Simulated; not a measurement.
# C$_{2}$BK (SMILES [B]=C=[C-][K]) (charge −1, doublet): what the fields show

Input file:

```
crystal:
  periodic: [false, false, false]
  atoms:
    - symbol: C
      position_ang: [0.000000, 0.000000, -0.967259]
    - symbol: C
      position_ang: [0.000000, 0.000000, 0.291841]
    - symbol: B
      position_ang: [0.000000, 0.000000, -2.433216]
    - symbol: K
      position_ang: [0.000000, 0.000000, 3.108635]
basis:
  gaussian:
    orbitals: def2-TZVPD
hamiltonian:
  xc: {name: PBE0}
magnetization:
  spin_polarized: true
  initial_magnetization: 1
output: {forces: true, orbitals: {seedname: orbitals}}
total_charge: -1
```

Command:

```sh
dft run input.yaml --threads 1 --pin off --max-ram 2610MiB --events-out events.jsonl --progress --plain --runs-dir runs
```

Geometry: B3LYP-D3(BJ)/def2-SVPD; the highest occupied orbital lies above zero, a sign that basis and functional describe the outermost electron poorly.

These are results of an electronic-structure code, isolated molecule in a Gaussian basis; Kohn-Sham density functional theory, functional PBE0, not measurements.

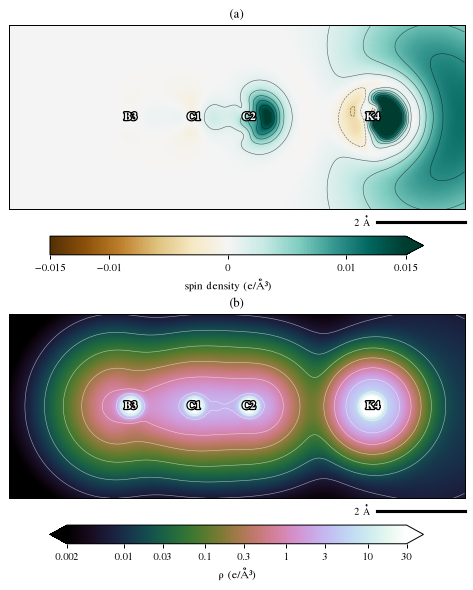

Figure 1. (a) spin density (α minus β); (b) total electron density on a plane that holds the molecular axis.

**What does the map show?**

Atoms in the plane: C, B and K. C–C (1.26 Å): ρ is about 2.7 e/Å³ halfway. C–B (1.47 Å): the density is about 1.7 e/Å³ at the midpoint. C–K (2.82 Å): ρ at the midpoint is about 0.14 e/Å³. The unpaired spin (1 electron) lies mostly on K4 (about 1.0), in electrons by Hirshfeld's partition.

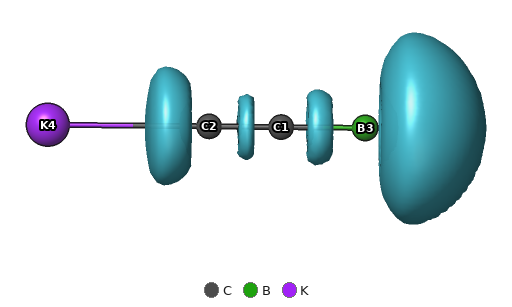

Figure 2. Isosurface of the electron localisation function at 0.85 (cyan), seen from one side. Core shells and regions of very low density are left out.

**Describe the localisation domains.**

At this value the surface marks out one region between bonded B–C atoms (shared pairs), one region between bonded C–C atoms (shared pairs), one lobe of the valence shell of C pointing towards K and one lobe on B, pointing away from the bonds (non-bonding electrons). Along the contacts the grid gives the following. C–C (1.26 Å): the ELF peaks at about 0.90 between the atoms: a multiple bond. C–B (1.47 Å): the ELF peaks at about 0.95 between the atoms (localised, covalent bonding).

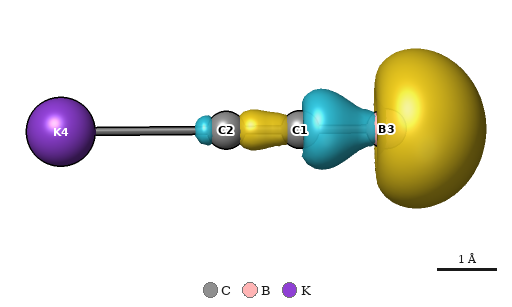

Figure 3. The HOMO (β) at ±0.15 Å⁻³ᐟ² (yellow and cyan are the two phases), seen from one side.

**Describe this orbital and give its energy.**

Its weight (Hirshfeld) is mainly on B3 (about 85 %) and C1 (about 10 %); it is of σ type. Its energy is −2.16 eV.

The run behind this (4 atoms in its input) took 1.8 min of wall time on one thread of Intel Xeon at 2.5 GHz (Skylake/Cascade Lake). The host was shared with other jobs. The program was a development build.
